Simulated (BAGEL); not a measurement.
# CH4FOSi (SMILES [CH2][SiH](O)F): UHF/6-31G(d) (density fitting with qzvpp-jkfit, spherical functions)

What is the vertical ionisation energy of CH4FOSi at UHF/6-31G* (density fitting with qzvpp-jkfit, spherical functions)? 

The results are computed with BAGEL 1.2.2.

2 further runs of the same task are left out: 2 set aside as unsound or not needed. Runs told in other sessions of the task aren't counted.

### Step 1. The system as given

The species is CH4FOSi (8 atoms), meant as a doublet with charge 0. As SMILES, `[CH2][SiH](O)F`. The shape is that of a PBE0-D4/def2-TZVP optimisation. This is one conformer, not always the lowest.

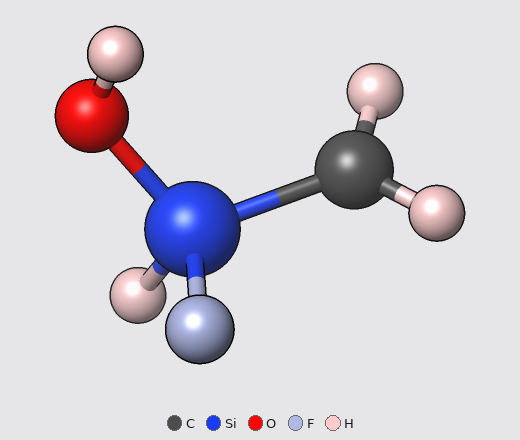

Viewed from a chosen angle; carbon dark grey, silicon blue, oxygen red, fluorine light blue, hydrogen pink.

### Step 2. A single-point energy at UHF/6-31G(d) (density fitting with qzvpp-jkfit, spherical functions)

The input, input.json:

```json
{ "bagel": [

{
  "title": "molecule",
  "basis": "6-31gs.json",
  "df_basis": "qzvpp-jkfit",
  "angstrom": true,
  "geometry": [
    { "atom": "C", "xyz": [      -1.137900,       0.500400,       0.212700 ] },
    { "atom": "Si", "xyz": [       0.368300,      -0.275300,      -0.483200 ] },
    { "atom": "O", "xyz": [       1.355200,      -0.875000,       0.671700 ] },
    { "atom": "F", "xyz": [       1.114500,       0.855100,      -1.332300 ] },
    { "atom": "H", "xyz": [      -1.496300,       1.474500,      -0.105100 ] },
    { "atom": "H", "xyz": [      -1.767700,      -0.003400,       0.939800 ] },
    { "atom": "H", "xyz": [       0.102300,      -1.410300,      -1.389200 ] },
    { "atom": "H", "xyz": [       1.553900,      -0.323300,       1.429800 ] }
  ]
},

{ "title": "uhf", "nopen": 1 },

{ "title": "print", "file": "orbitals.molden", "orbitals": true }

]}
```

The basis set 6-31G* is read from a file made from the Basis Set Exchange's data (not shown).

On the command line:

```bash
$ BAGEL_NUM_THREADS=1 BAGEL input.json > input.out
```

Log:

```text
* using 1 threads per process

  ===============================================================
  ===============================================================

  *** Geometry ***

  { "atom" : "C", "xyz" : [     -2.150319,      0.945619,      0.401945 ] },
  { "atom" : "Si", "xyz" : [      0.695986,     -0.520242,     -0.913116 ] },
  { "atom" : "O", "xyz" : [      2.560957,     -1.653510,      1.269329 ] },
  { "atom" : "F", "xyz" : [      2.106100,      1.615905,     -2.517682 ] },
  { "atom" : "H", "xyz" : [     -2.827597,      2.786401,     -0.198610 ] },
  { "atom" : "H", "xyz" : [     -3.340469,     -0.006425,      1.775965 ] },
  { "atom" : "H", "xyz" : [      0.193319,     -2.665081,     -2.625208 ] },
  { "atom" : "H", "xyz" : [      2.936445,     -0.610948,      2.701930 ] },

  Number of auxiliary basis functions:      429

  Since a DF basis is specified, we compute 2- and 3-index integrals:
    o Being stored without compression. Storage requirement is 0.016 GB

  Number of basis functions:       68
  Number of electrons      :       41

    * METHOD: MOLECULE                             0.16

  *** Open-shell HF ***

  === Nuclear Repulsion ===
   173.8207859675

      * DIIS with orbital gradients will be used.

  === UHF iteration (6-31gs.json) ===
      0       -503.23796775          0.05148988           0.09
      1       -503.40239437          0.03140147           0.09
      2       -503.45424163          0.01936408           0.09
      3       -503.48549340          0.00093288           0.09
      4       -503.48579583          0.00034423           0.09
      5       -503.48585349          0.00016010           0.08
      6       -503.48588492          0.00008600           0.08
      7       -503.48589575          0.00003766           0.08
      8       -503.48589746          0.00001137           0.09
      9       -503.48589755          0.00000508           0.09
     10       -503.48589756          0.00000234           0.09
     11       -503.48589757          0.00000073           0.09
     12       -503.48589757          0.00000041           0.09
     13       -503.48589757          0.00000014           0.09
     14       -503.48589757          0.00000004           0.09
     15       -503.48589757          0.00000002           0.09
     16       -503.48589757          0.00000001           0.09
     17       -503.48589757          0.00000001           0.09
    * SCF iteration converged.

    * S^2 (UHF) is 0.7595

    * Permanent dipole moment:
           (    0.583231,    -0.281327,    -0.729267) a.u.

    * METHOD: UHF                                  1.71

    * METHOD: PRINT                                0.01

  ===============================================================
```

It took 2 s on 1 thread of Arm Neoverse V2, shared host; peak memory 0.089 GiB.

### Step 3. The singlet cation, same level

The input, job.json:

```json
{ "bagel": [

{
  "title": "molecule",
  "basis": "6-31gs.json",
  "df_basis": "qzvpp-jkfit",
  "angstrom": true,
  "geometry": [
    { "atom": "C", "xyz": [      -1.137900,       0.500400,       0.212700 ] },
    { "atom": "Si", "xyz": [       0.368300,      -0.275300,      -0.483200 ] },
    { "atom": "O", "xyz": [       1.355200,      -0.875000,       0.671700 ] },
    { "atom": "F", "xyz": [       1.114500,       0.855100,      -1.332300 ] },
    { "atom": "H", "xyz": [      -1.496300,       1.474500,      -0.105100 ] },
    { "atom": "H", "xyz": [      -1.767700,      -0.003400,       0.939800 ] },
    { "atom": "H", "xyz": [       0.102300,      -1.410300,      -1.389200 ] },
    { "atom": "H", "xyz": [       1.553900,      -0.323300,       1.429800 ] }
  ]
},

{ "title": "hf", "charge": 1 },

{ "title": "print", "file": "orbitals.molden", "orbitals": true }

]}
```

The basis set 6-31G* is read from a file made from the Basis Set Exchange's data (not shown).

On the command line:

```bash
$ BAGEL_NUM_THREADS=1 BAGEL job.json > job.out
```

Log:

```text
* using 1 threads per process

  ===============================================================
  ===============================================================

  *** Geometry ***

  { "atom" : "C", "xyz" : [     -2.150319,      0.945619,      0.401945 ] },
  { "atom" : "Si", "xyz" : [      0.695986,     -0.520242,     -0.913116 ] },
  { "atom" : "O", "xyz" : [      2.560957,     -1.653510,      1.269329 ] },
  { "atom" : "F", "xyz" : [      2.106100,      1.615905,     -2.517682 ] },
  { "atom" : "H", "xyz" : [     -2.827597,      2.786401,     -0.198610 ] },
  { "atom" : "H", "xyz" : [     -3.340469,     -0.006425,      1.775965 ] },
  { "atom" : "H", "xyz" : [      0.193319,     -2.665081,     -2.625208 ] },
  { "atom" : "H", "xyz" : [      2.936445,     -0.610948,      2.701930 ] },

  Number of auxiliary basis functions:      429

  Since a DF basis is specified, we compute 2- and 3-index integrals:
    o Being stored without compression. Storage requirement is 0.016 GB

  Number of basis functions:       68
  Number of electrons      :       41

    * METHOD: MOLECULE                             0.17

  *** RHF ***

  === Nuclear Repulsion ===
   173.8207859675

      * DIIS with orbital gradients will be used.

  === RHF iteration (6-31gs.json) ===
      0       -502.85222203          0.02816589           0.04
      1       -503.03037718          0.01842738           0.04
      2       -503.13908896          0.00184228           0.04
      3       -503.14077844          0.00047216           0.04
      4       -503.14089168          0.00019828           0.04
      5       -503.14091946          0.00008626           0.04
      6       -503.14092798          0.00004371           0.04
      7       -503.14093079          0.00001914           0.04
      8       -503.14093141          0.00000556           0.04
      9       -503.14093145          0.00000174           0.04
     10       -503.14093145          0.00000070           0.04
     11       -503.14093145          0.00000019           0.04
     12       -503.14093145          0.00000007           0.04
     13       -503.14093145          0.00000003           0.04
     14       -503.14093145          0.00000002           0.04
     15       -503.14093145          0.00000001           0.04
     16       -503.14093145          0.00000000           0.05
    * SCF iteration converged.

    * Permanent dipole moment:
           (    2.903244,    -0.847328,    -1.415402) a.u.

    * METHOD: HF                                   0.83

    * METHOD: PRINT                                0.01

  ===============================================================
```

Run time: 1.2 s. Hardware: 1 thread of Arm Neoverse V2, shared host; peak memory 0.089 GiB.

### Step 4. What came out

At UHF/6-31G* (density fitting with qzvpp-jkfit, spherical functions):

```
                                          quantity          value
                     doublet CH4FOSi: total energy  -503.48590 Eh
                    doublet CH4FOSi: dipole moment         2.48 D
                             doublet CH4FOSi: ⟨S²⟩          0.759
                      singlet cation: total energy  -503.14093 Eh
                       singlet cation: HOMO energy      -19.49 eV
                       singlet cation: LUMO energy       -7.89 eV
                     singlet cation: HOMO–LUMO gap       11.59 eV
vertical ionisation energy (to the singlet cation)       9.387 eV
```

The vertical ionisation energy comes to 9.39 eV (906 kJ/mol).
